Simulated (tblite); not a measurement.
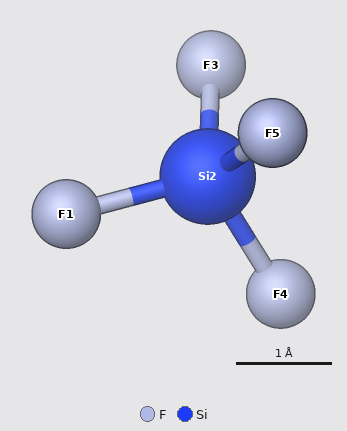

The structure as given in the input (ball-and-stick view, seen at a tilt; atoms are numbered from 1 in the order of the input). Bond lengths as drawn: F–Si 1.57 Å.

# Geometry relaxation, with input and output: SiF$_{4}$

- system: SiF$_{4}$
- method: GFN2-xTB, R-SCC (tblite 0.8.0)

The geometry comes from this level: GFN2-xTB.

**The input (job.py)**
```python
# GFN2-xTB geometry optimisation
import json
import numpy as np
from tblite.interface import Calculator
from tblite.interface import symbols_to_numbers
from scipy.optimize import minimize

symbols = list(map(str, np.loadtxt("input.xyz", skiprows=2, usecols=0, dtype=str, ndmin=1)))
numbers = np.array(symbols_to_numbers(symbols))
positions = np.loadtxt("input.xyz", skiprows=2, usecols=(1, 2, 3), ndmin=2) / 0.52917721

xtb = Calculator("GFN2-xTB", numbers, positions, charge=0, uhf=0)
xtb.set("verbosity", 0)
xtb.set("accuracy", 0.01)
last, frames, energies, grads = [None], [], [], []

def fun(x):
    xtb.update(x.reshape(-1, 3))
    last[0] = xtb.singlepoint(last[0])
    return float(last[0].get('energy')), last[0].get('gradient').ravel()

def show(x):
    e, g = fun(x)
    frames.append(x.reshape(-1, 3).tolist())
    energies.append(e)
    grads.append(g.reshape(-1, 3).tolist())
    print(f"{len(energies) - 1:4d} {e:16.9f} {np.abs(g).max():12.3e} {np.linalg.norm(g):12.3e}")

print("step      energy/Eh       max grad     grad norm")
show(positions.ravel())
opt = minimize(fun, positions.ravel(), jac=True, method="BFGS", callback=show, options={"gtol": 3e-05, "maxiter": 500})
print("converged:", opt.success, "-", opt.message)
fun(opt.x)
result = last[0]
final = opt.x.reshape(-1, 3)
print("final geometry (angstrom)")
for s, p in zip(symbols, final * 0.529177210903):
    print(f"{s:<2} {p[0]:12.6f} {p[1]:12.6f} {p[2]:12.6f}")
print(f"Energy: {result.get('energy') * 627.5095:.8f} kcal/mol")
eps = np.atleast_2d(result.get("orbital-energies")) * 27.211386
occ = np.atleast_2d(result.get("orbital-occupations"))
filled = occ.sum(axis=0) if eps.shape[0] == 1 else occ[0]
homo = np.nonzero(filled > 0.5)[0].max()
print(f"HOMO {eps[0, homo]:.4f} eV")
if homo + 1 < eps.shape[1]:
    print(f"LUMO {eps[0, homo + 1]:.4f} eV, gap {eps[0, homo + 1] - eps[0, homo]:.4f} eV")
mu = result.get("dipole") * 2.541746
print(f"|mu|: {np.linalg.norm(mu):.4f} D, components " + " ".join(f"{c:.4f}" for c in mu))
q = result.get("charges")
print("Charges:", " ".join(f"{s}{i + 1}={c:+.4f}" for i, (s, c) in enumerate(zip(symbols, q))))
out = {k: np.asarray(result.get(k)).tolist() for k in ("energy", "gradient", "charges", "dipole", "orbital-energies", "orbital-occupations")}
out.update(symbols=symbols, positions=(positions * 0.529177210903).tolist(), final=final.tolist(), frames=frames, step_energies=energies, grads=grads, success=bool(opt.success))
json.dump(out, open("results.json", "w"))
```

**File input.xyz**
```
5

F      0.141800    -0.792560     1.342900
Si     0.000300     0.000060    -0.000130
F     -1.050140     1.146600     0.184510
F     -0.477000    -0.970190    -1.133240
F      1.385040     0.616080    -0.394040
```

Run as:
```bash
python job.py
```

**The program's output**
```
step      energy/Eh       max grad     grad norm
   0    -20.898082565    2.223e-04    4.067e-04
   1    -20.898082676    1.036e-04    2.077e-04
   2    -20.898082743    9.746e-05    2.101e-04
   3    -20.898082848    1.374e-04    2.844e-04
   4    -20.898083008    1.665e-04    3.616e-04
   5    -20.898083187    1.612e-04    3.482e-04
   6    -20.898083322    1.069e-04    2.223e-04
   7    -20.898083376    5.784e-05    1.060e-04
   8    -20.898083391    3.924e-05    8.025e-05
   9    -20.898083401    3.671e-05    8.182e-05
  10    -20.898083416    4.495e-05    9.144e-05
  11    -20.898083435    4.326e-05    8.628e-05
  12    -20.898083444    2.198e-05    4.780e-05
converged: True - Optimization terminated successfully.
final geometry (angstrom)
F      0.143560    -0.794024     1.342032
Si     0.000001    -0.000010    -0.000016
F     -1.049883     1.147452     0.182257
F     -0.478484    -0.970380    -1.132046
F      1.384806     0.616952    -0.392226
Energy: -13113.74589299 kcal/mol
HOMO -15.2061 eV
LUMO -3.9796 eV, gap 11.2264 eV
|mu|: 0.0003 D, components -0.0000 -0.0001 -0.0003
Charges: F1=-0.1896 Si2=+0.7583 F3=-0.1896 F4=-0.1896 F5=-0.1896
```

**Trajectory as extended XYZ (Å, eV, eV/Å), 13 frames, from step=0 to step=12**
```
5
Properties=species:S:1:pos:R:3:forces:R:3 step=0 energy=-568.66580
F     0.1418   -0.7926    1.3429    0.0046  -0.0035  -0.0015
Si    0.0003    0.0001   -0.0001   -0.0055  -0.0072  -0.0084
F    -1.0501    1.1466    0.1845    0.0011   0.0021  -0.0053
F    -0.4770   -0.9702   -1.1332    0.0019   0.0079   0.0114
F     1.3850    0.6161   -0.3940   -0.0021   0.0007   0.0038
5
Properties=species:S:1:pos:R:3:forces:R:3 step=1 energy=-568.66580
F     0.1419   -0.7926    1.3429    0.0043  -0.0027  -0.0030
Si    0.0002    0.0000   -0.0002   -0.0017  -0.0005   0.0005
F    -1.0501    1.1466    0.1845    0.0016   0.0014  -0.0053
F    -0.4770   -0.9701   -1.1331   -0.0013   0.0015   0.0040
F     1.3850    0.6161   -0.3940   -0.0029   0.0003   0.0039
5
Properties=species:S:1:pos:R:3:forces:R:3 step=2 energy=-568.66580
F     0.1419   -0.7926    1.3428    0.0040  -0.0028  -0.0026
Si    0.0002   -0.0001   -0.0002    0.0002   0.0025   0.0044
F    -1.0501    1.1466    0.1844    0.0010   0.0018  -0.0050
F    -0.4770   -0.9701   -1.1330   -0.0031  -0.0021  -0.0003
F     1.3850    0.6161   -0.3939   -0.0021   0.0006   0.0035
5
Properties=species:S:1:pos:R:3:forces:R:3 step=3 energy=-568.66580
F     0.1421   -0.7928    1.3427    0.0036  -0.0033  -0.0010
Si    0.0001   -0.0001   -0.0002    0.0018   0.0047   0.0071
F    -1.0500    1.1467    0.1841   -0.0005   0.0028  -0.0042
F    -0.4771   -0.9700   -1.1329   -0.0049  -0.0058  -0.0046
F     1.3849    0.6161   -0.3938    0.0000   0.0015   0.0027
5
Properties=species:S:1:pos:R:3:forces:R:3 step=4 energy=-568.66581
F     0.1425   -0.7931    1.3425    0.0027  -0.0038   0.0017
Si    0.0000   -0.0001   -0.0001    0.0028   0.0054   0.0075
F    -1.0500    1.1469    0.1837   -0.0025   0.0041  -0.0027
F    -0.4772   -0.9700   -1.1326   -0.0063  -0.0086  -0.0080
F     1.3847    0.6162   -0.3934    0.0033   0.0028   0.0015
5
Properties=species:S:1:pos:R:3:forces:R:3 step=5 energy=-568.66581
F     0.1430   -0.7935    1.3423    0.0013  -0.0036   0.0038
Si   -0.0001    0.0000    0.0000    0.0027   0.0038   0.0046
F    -1.0499    1.1472    0.1830   -0.0038   0.0043  -0.0008
F    -0.4775   -0.9700   -1.1324   -0.0061  -0.0083  -0.0078
F     1.3845    0.6163   -0.3930    0.0059   0.0038   0.0003
5
Properties=species:S:1:pos:R:3:forces:R:3 step=6 energy=-568.66582
F     0.1435   -0.7939    1.3422   -0.0001  -0.0021   0.0033
Si   -0.0002    0.0000    0.0002    0.0017   0.0008   0.0001
F    -1.0499    1.1475    0.1825   -0.0029   0.0025   0.0004
F    -0.4778   -0.9701   -1.1322   -0.0042  -0.0047  -0.0039
F     1.3844    0.6165   -0.3926    0.0055   0.0035   0.0000
5
Properties=species:S:1:pos:R:3:forces:R:3 step=7 energy=-568.66582
F     0.1436   -0.7940    1.3421   -0.0008  -0.0003   0.0010
Si   -0.0002    0.0000    0.0002    0.0009  -0.0008  -0.0022
F    -1.0499    1.1476    0.1823   -0.0009   0.0000   0.0006
F    -0.4780   -0.9702   -1.1322   -0.0023  -0.0012   0.0001
F     1.3845    0.6166   -0.3925    0.0030   0.0023   0.0005
5
Properties=species:S:1:pos:R:3:forces:R:3 step=8 energy=-568.66582
F     0.1436   -0.7940    1.3422   -0.0008   0.0006  -0.0006
Si   -0.0002    0.0000    0.0002    0.0008  -0.0008  -0.0020
F    -1.0499    1.1476    0.1823    0.0004  -0.0013   0.0003
F    -0.4780   -0.9702   -1.1322   -0.0015   0.0001   0.0014
F     1.3846    0.6166   -0.3925    0.0011   0.0014   0.0009
5
Properties=species:S:1:pos:R:3:forces:R:3 step=9 energy=-568.66582
F     0.1436   -0.7940    1.3422   -0.0007   0.0010  -0.0016
Si   -0.0002    0.0000    0.0002    0.0009  -0.0003  -0.0013
F    -1.0500    1.1476    0.1824    0.0011  -0.0019   0.0000
F    -0.4781   -0.9703   -1.1322   -0.0012   0.0004   0.0017
F     1.3846    0.6167   -0.3925   -0.0001   0.0008   0.0011
5
Properties=species:S:1:pos:R:3:forces:R:3 step=10 energy=-568.66582
F     0.1436   -0.7940    1.3422   -0.0006   0.0013  -0.0023
Si   -0.0001    0.0000    0.0001    0.0009   0.0003  -0.0001
F    -1.0499    1.1476    0.1824    0.0016  -0.0022  -0.0003
F    -0.4782   -0.9703   -1.1322   -0.0008   0.0005   0.0015
F     1.3847    0.6167   -0.3925   -0.0012   0.0000   0.0012
5
Properties=species:S:1:pos:R:3:forces:R:3 step=11 energy=-568.66582
F     0.1435   -0.7940    1.3421   -0.0002   0.0012  -0.0022
Si    0.0000    0.0000    0.0000    0.0007   0.0009   0.0010
F    -1.0499    1.1475    0.1823    0.0016  -0.0018  -0.0004
F    -0.4783   -0.9704   -1.1321   -0.0003   0.0003   0.0008
F     1.3848    0.6169   -0.3923   -0.0018  -0.0006   0.0009
5
Properties=species:S:1:pos:R:3:forces:R:3 step=12 energy=-568.66582
F     0.1436   -0.7940    1.3420    0.0000   0.0006  -0.0011
Si    0.0000    0.0000    0.0000    0.0004   0.0007   0.0010
F    -1.0499    1.1475    0.1823    0.0008  -0.0008  -0.0003
F    -0.4785   -0.9704   -1.1321    0.0000   0.0000   0.0001
F     1.3848    0.6169   -0.3922   -0.0011  -0.0005   0.0003
```

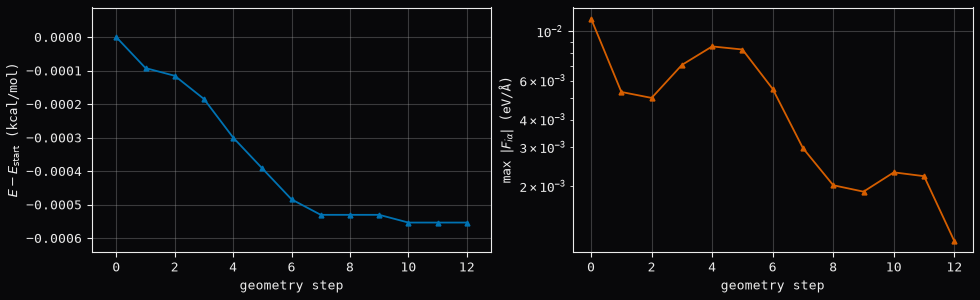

Progress of the relaxation, step by step (steps are counted from 0). The atoms keep their places after the best rigid fit (all moves are under 0.005 Å). Over 12 geometry steps the energy falls by next to nothing (0.0 kcal/mol). The largest force component goes from 0.011 to 0.0011 eV/Å.

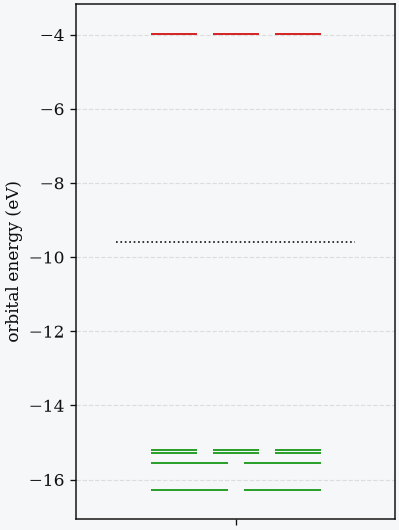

Orbital energies near the frontier; the dotted line parts filled from empty levels, and levels within 0.02 eV of each other stand side by side. Highest filled −15.21 eV, lowest empty −3.98 eV, 11.23 eV apart.

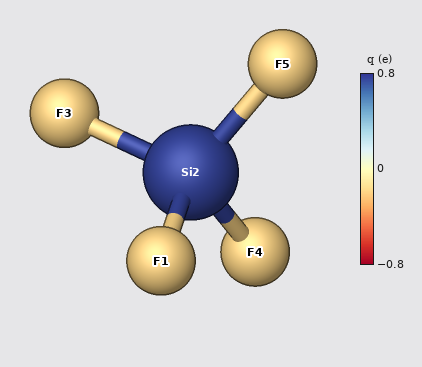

Mulliken charges, as the colour of each atom (ball-and-stick view, seen at a tilt; atoms are numbered from 1 in the order of the input). By element: F −0.19 and Si +0.76 e.

**Key numbers**

```tsv
quantity	value
outcome	converged
total energy	−20.898083 hartree
basis functions	25
largest force	0.001 eV/Å
HOMO	−15.21 eV
LUMO	−3.98 eV
dipole moment	0.00 D
hardware	1 thread of Intel Xeon @ 2.70GHz, 189 GiB of memory available, shared host
wall time	1.2 s
peak memory	0.081 GiB
```
